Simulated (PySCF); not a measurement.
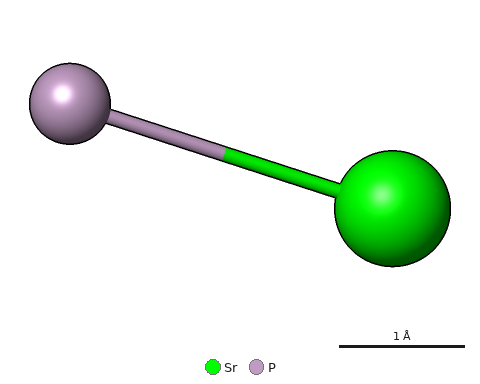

A diatomic species, drawn at its PBE/def2-SVPD (UKS) bond length. State: charge −1, triplet. Singly occupied orbitals: σ↑ π↑. Program: PySCF 2.14.0; Sr def2-SVPD with ECP28, P def2-SVPD; scalar-relativistic core potentials.

Give the equilibrium distance, the harmonic wavenumber and the dissociation energy to ground-configuration atoms with B2PLYP/def2-SVPD (UKS); BP86/def2-SVPD (UKS); PBE/def2-SVPD (UKS); PBE0/def2-SVPD (UKS); TPSS/def2-SVPD (UKS); r2SCAN/def2-SVPD (UKS).

The species is SrP⁻.

| level | r_e (Å) | ω_e (cm⁻¹) | D_e (eV) |
| --- | --- | --- | --- |
| B2PLYP/def2-SVPD (UKS) | 2.804 | 253 | 2.49 |
| BP86/def2-SVPD (UKS) | 2.777 | 258 | 2.87 |
| PBE/def2-SVPD (UKS) | 2.776 | 258 | 2.94 |
| PBE0/def2-SVPD (UKS) | 2.777 | 257 | 2.65 |
| TPSS/def2-SVPD (UKS) | 2.783 | 261 | 2.83 |
| r2SCAN/def2-SVPD (UKS) | 2.776 | 263 | 2.86 |
